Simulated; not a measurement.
## Electronic structure of CH4···CH2F2 (SMILES C.FCF) in real space

```tsv
atom	x (Å)	y (Å)	z (Å)
C	0.1225	0.0525	-1.7931
H	-0.3028	0.9132	-1.2774
H	0.9740	-0.3236	-1.2266
H	0.4533	0.3532	-2.7869
H	-0.6313	-0.7296	-1.8884
F	1.1546	-0.3162	1.6788
C	-0.1744	-0.1055	1.8096
F	-0.4230	1.2091	1.6161
H	-0.6989	-0.6796	1.0414
H	-0.4741	-0.3737	2.8265
```

Geometry: PBE0-D4/def2-TZVP.

The calculation used an electronic-structure code, RKS PBE0-D4/def2-TZVPPD.

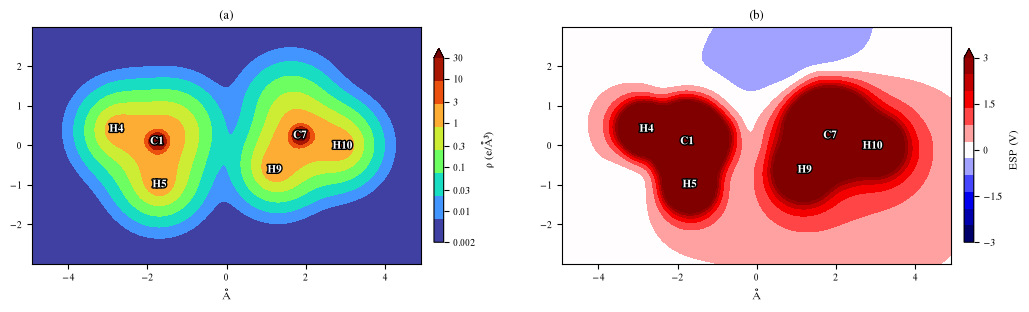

Figure 1. (a) total electron density; (b) electrostatic potential on the plane of atoms H9, C7 and H10.

### Interpret the plot.

Atoms in the plane: C and H.
C1···C7 (3.62 Å): the density falls to about 0.02 e/Å³ on the way; a non-bonded, intermolecular contact.
C–H (1.09 Å): ρ is about 2 e/Å³ halfway.
Outside the dense part of the complex the potential is most negative (−0.7 V) near F6, which lies off the plane.

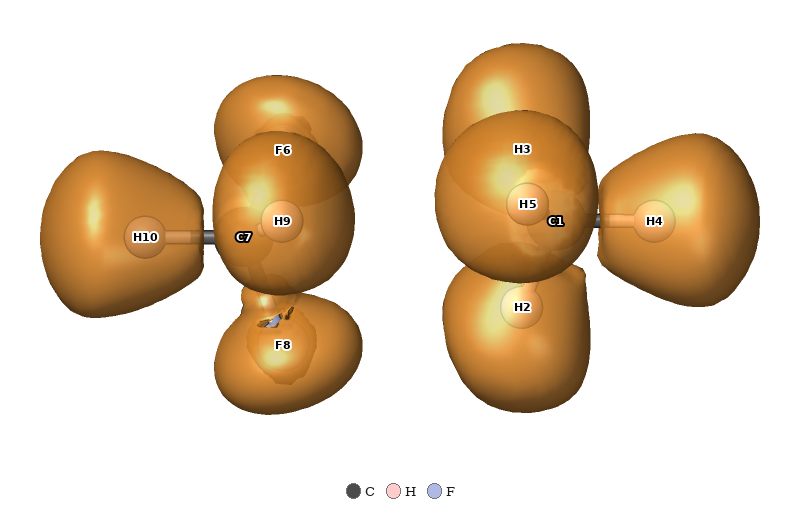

Figure 2. Isosurface of the electron localisation function at 0.75 (orange), seen at a tilt. Core shells and regions of very low density are left out.

### Identify the bonds, lone pairs and shells in this picture.

The surface consists of six regions around hydrogen nuclei and two regions on F in which the atom's valence shell and bonds are merged. Along the contacts the grid gives the following. C1···C7 (3.62 Å): the ELF dips to about 0 between them; a weak contact between the two molecules. C–F (1.35 Å): the ELF peaks at about 0.85 between the atoms (a polar covalent bond).

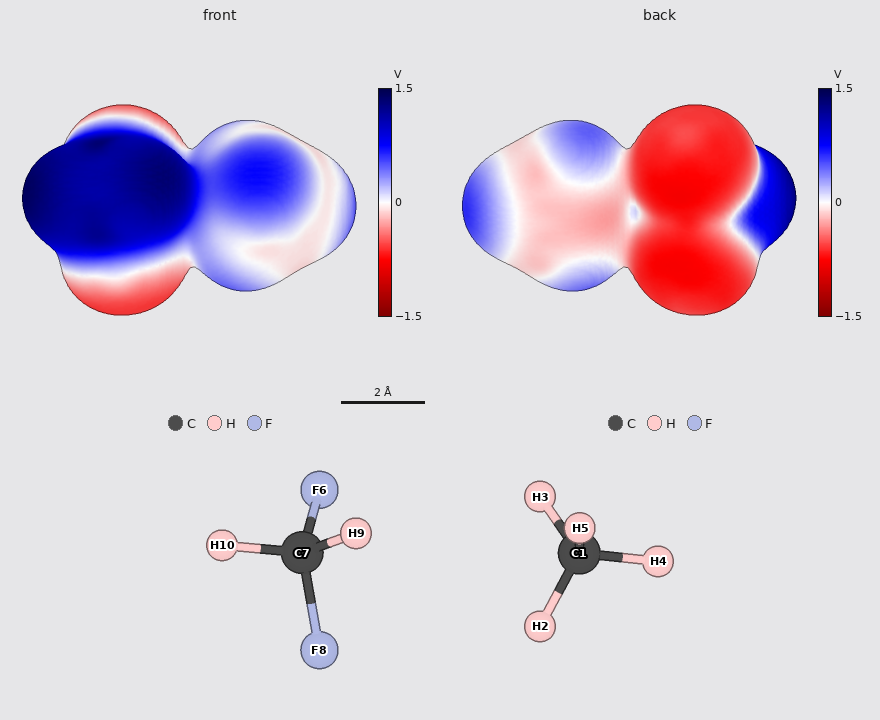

Figure 3. The electrostatic potential painted on the density surface at 0.002 e/bohr³, seen from the front and from behind; the colour scale runs from red (negative) to blue (positive). The bare structure is drawn below in the same view.

### Which sites attract a positive test charge, and which a negative one?

A positive charge is drawn to the negative regions and a negative charge to the positive ones. The most negative region (about −0.8 V, or −18 kcal/mol for a unit charge) lies over F6 and F8, the most positive (about +1.4 V, or +32 kcal/mol for a unit charge) over H9 and H10.

Timing: the PBE0-D4/def2-TZVPPD run behind this (10 atoms in its input) took 2 s of wall time on 4 threads of Arm Neoverse V1. Command: `dft run in.yaml --threads 4 --pin off --events-out ev --progress --plain --max-ram 9574MiB`. The host was shared, so the time is rough. The program was a development build.
